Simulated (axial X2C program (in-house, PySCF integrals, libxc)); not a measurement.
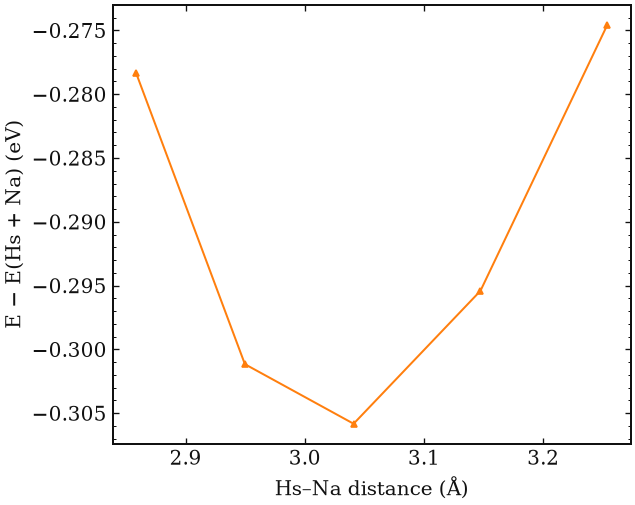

**Figure 1.** Energy at 5 bond lengths, for one set of occupations held fixed; the line joins the points. A polynomial of degree 3 through 5 points gives rₑ = 3.023 Å, ωₑ = 144.3 cm⁻¹ and Bₑ = 0.08707 cm⁻¹. The minimum lies 0.31 eV below Hs + Na, each computed as one determinant at the same level.

Relativistic diatomic calculation for HsNa

- system: HsNa, single determinant with Ω = 5/2.
- method: PBE0, two-component X2C with atomic mean-field Coulomb and Gaunt terms, Hs dyall-cv3z, Na dyall-cv3z (cores contracted) (axial X2C program (in-house, PySCF integrals, libxc))

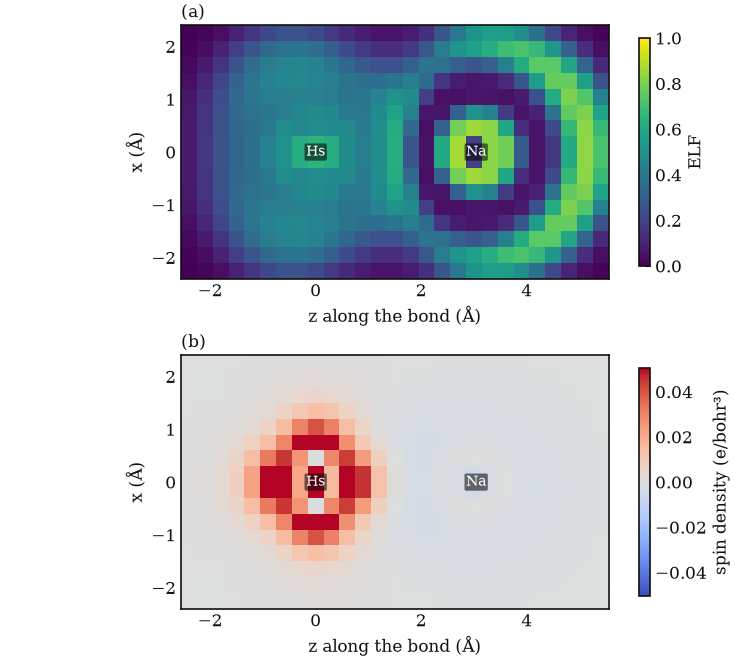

**Figure 2.** (a) electron localisation function; (b) spin density, in a plane that holds the axis, at 3.04 Å, on points 0.3 Å apart (one half computed, the other mirrored); the structure near the nuclei is finer than these points.

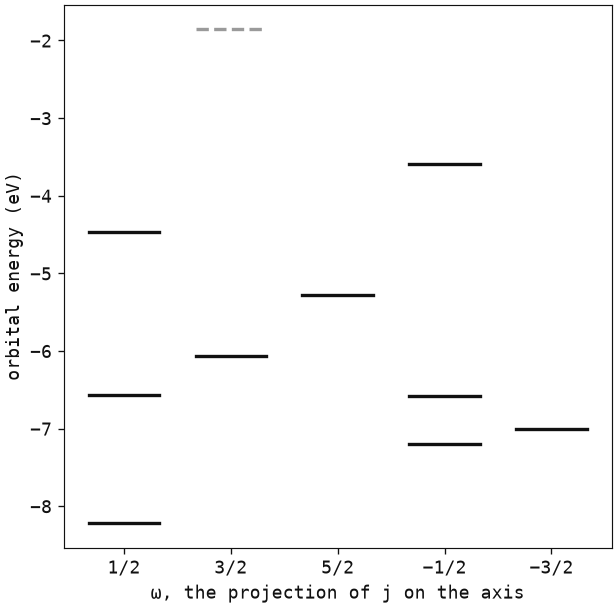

**Figure 3.** Orbital energies near the frontier at 3.04 Å, filled (solid) and empty (dashed). The highest filled spinor (−1/2; 35 % Na s, 29 % Hs d) lies at −3.60 eV, the lowest empty one (3/2; 97 % Hs d) at −1.86 eV.

Input and output of the run follow.

## Input file
```
{"zs": [108, 11], "q": 0, "bas": ["dyall-cv3z", "dyall-cv3z"], "levels": ["PBE0", "HF", "PBE50"], "cc": true, "r0": 2.89, "thr": -1.0, "nmax": 90, "npts": 10, "nst": 2, "ntry": 6}
```

The line is the task of a batch: nuclear charges, charge, bases, the levels to run, a first guess of the distance and further settings. This report covers PBE0 with spin-orbit coupling. The log is that of the reference distance 3.041 Å.

Launched within a batch (the task file carries these settings):
```bash
python <driver script> task.json out
```

## Output
```
two-component X2C + atomic mean field  PBE0
basis functions 293  fitting functions 1265  grid points 5088
iter        total energy     max residual
   1     -42938.716735687     5.59e+00
   2     -42938.792834573     2.05e-03
   3     -42938.792775553     2.12e-03
   4     -42938.792906963     2.19e-04
   5     -42938.792907574     2.18e-04
   6     -42938.792908273     9.59e-05
   7     -42938.792908429     2.41e-05
   8     -42938.792908474     1.01e-05
   9     -42938.792908498     8.53e-06
  10     -42938.792908510     2.02e-06
  11     -42938.792908511     1.58e-06
converged
one-electron -58208.95972912  Coulomb 15800.80863336  exact exchange -167.20239089  xc functional -515.57472287  nuclear repulsion 206.72888082  atomic mean-field constant -54.59357981
```

## The points of the curve

| R (Å) | E (hartree) | dipole (D; origin at the first atom, positive when the second is positive) | highest filled (eV) | lowest empty (eV) |
| --- | --- | --- | --- | --- |
| 2.858 | −42938.791898 | 3.92 | −3.55 | −1.77 |
| 2.950 | −42938.792737 | 3.80 | −3.58 | −1.82 |
| 3.041 | −42938.792909 | 3.67 | −3.60 | −1.86 |
| 3.147 | −42938.792526 | 3.52 | −3.62 | −1.90 |
| 3.254 | −42938.791759 | 3.36 | −3.64 | −1.95 |

## Results in brief

```tsv
quantity	value
outcome	converged
bond length rₑ	3.023 Å
ωₑ	144.3 cm⁻¹
energy at the minimum	−42938.79292 hartree
depth below the fragments	0.31 eV
hardware	1 CPU thread, shared host
wall time	15 s
```

## Notes

Caveats: 5 of the 10 points asked for were kept.
